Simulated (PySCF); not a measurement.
**C4H8O2Si (SMILES CC(=O)O/C=C/[SiH3]): density, localisation and related maps**

```yaml
atoms:
  - { symbol: C, position_ang: [-3.1869, 0.0787, -0.0949] }
  - { symbol: C, position_ang: [-1.9153, -0.6904, 0.0724] }
  - { symbol: O, position_ang: [-1.8148, -1.8297, 0.4255] }
  - { symbol: O, position_ang: [-0.8465, 0.0875, -0.2585] }
  - { symbol: C, position_ang: [0.4039, -0.4572, -0.1995] }
  - { symbol: C, position_ang: [1.4811, 0.2677, -0.5158] }
  - { symbol: Si, position_ang: [3.2035, -0.4335, -0.4573] }
  - { symbol: H, position_ang: [-3.0976, 1.0751, 0.3593] }
  - { symbol: H, position_ang: [-3.3786, 0.2244, -1.1698] }
  - { symbol: H, position_ang: [-4.0162, -0.4816, 0.3513] }
  - { symbol: H, position_ang: [0.4177, -1.5039, 0.1203] }
  - { symbol: H, position_ang: [1.3118, 1.3078, -0.8203] }
  - { symbol: H, position_ang: [4.0715, 0.3558, 0.4701] }
  - { symbol: H, position_ang: [3.1356, -1.8484, 0.0178] }
  - { symbol: H, position_ang: [3.8427, -0.4004, -1.8095] }
```

Geometry: PBE0-D3(BJ)/def2-SVP.

These are results of PySCF 2.14.0, WP04/pcSseg-1, SCF density, in a chloroform solvent model, non-relativistic, not measurements.

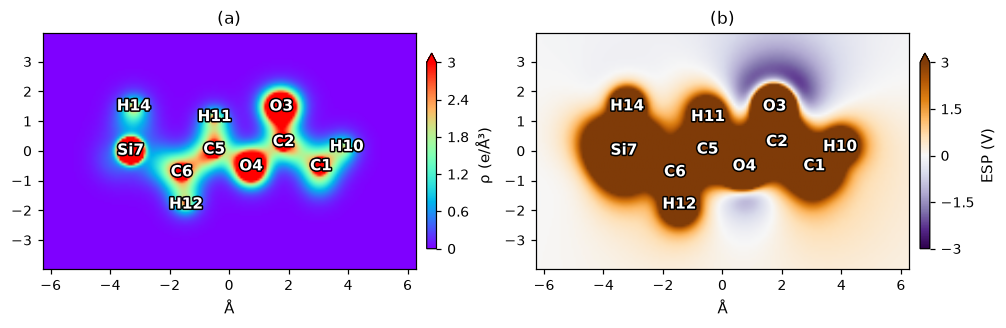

Figure 1. (a) total electron density; (b) electrostatic potential on the plane of atoms O4, C5 and H11.

Describe what can be read from this map.

The plane passes through C, O, Si and H nuclei.
C–O (1.20 Å): ρ is about 3.4 e/Å³ halfway.
C–C (1.34 Å): the density is about 2.3 e/Å³ at the midpoint.
C–Si (1.86 Å): ρ is about 0.96 e/Å³ halfway.
C–H (1.09 Å): the density is about 2.2 e/Å³ at the midpoint.
C–O (1.36 Å): ρ is about 2.3 e/Å³ halfway, with its minimum of 2 e/Å³ about 0.5 Å from C.
In this plane, outside the dense part of the molecule, the potential is most negative (−2.2 V) near O3.

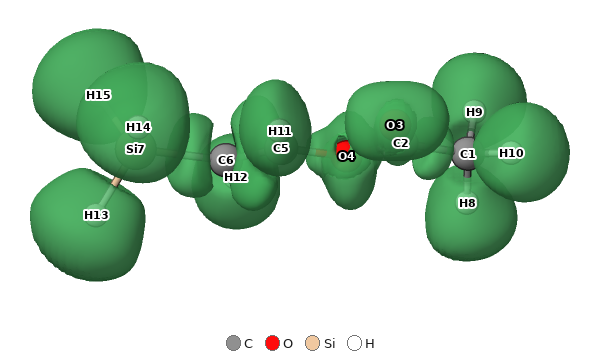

Figure 2. Isosurface of the ELF at 0.75 (green), seen from one side. Only the valence region is drawn (cores and ρ < 0.01 e/Å³ removed).

What do the ELF domains correspond to?

The surface consists of two regions between bonded C–C atoms (shared pairs), one region between bonded C–Si atoms (shared pairs), eight regions around hydrogen nuclei and two regions on O in which the atom's valence shell and bonds are merged.


C–O (1.20 Å): the ELF peaks at about 0.85 between the atoms; a multiple bond. C–C (1.34 Å): the ELF peaks at about 0.90 between the atoms (a short, multiple covalent bond).

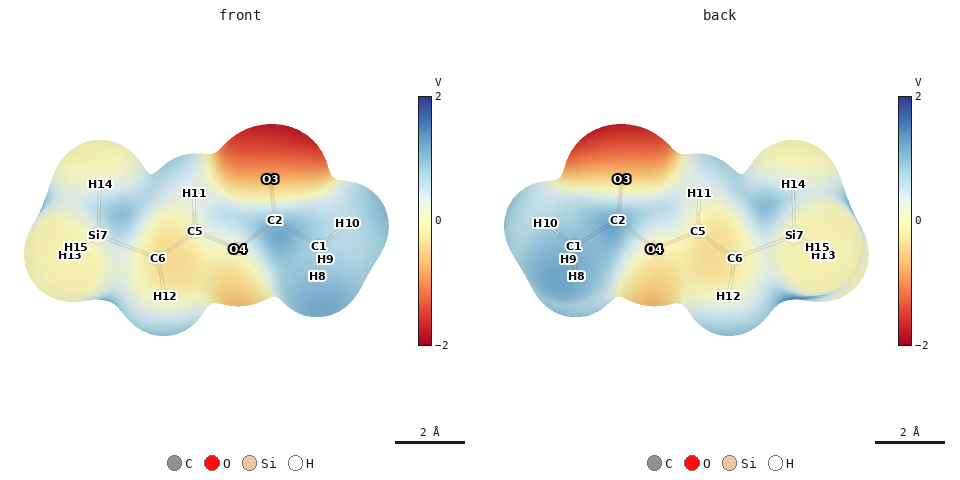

Figure 3. The electrostatic potential painted on the density surface at 0.002 e/bohr³, seen from the front and from behind; red is negative and blue positive.

Which sites attract a positive test charge, and which a negative one?

A positive charge is drawn to the negative regions and a negative charge to the positive ones. The most negative region (about −1.8 V) lies over O3, the most positive (about +1.3 V) over C2, Si7 and H9. O3 is a likely acceptor of a hydrogen bond.

What dipole moment does the calculation give?

Its dipole moment is 2.48 D.

The WP04/pcSseg-1 NMR shielding run behind this (15 atoms in its input) took 28 s (wall time) on one thread of Arm Neoverse V1, with a peak memory of 1 GiB. The host was shared with other jobs.
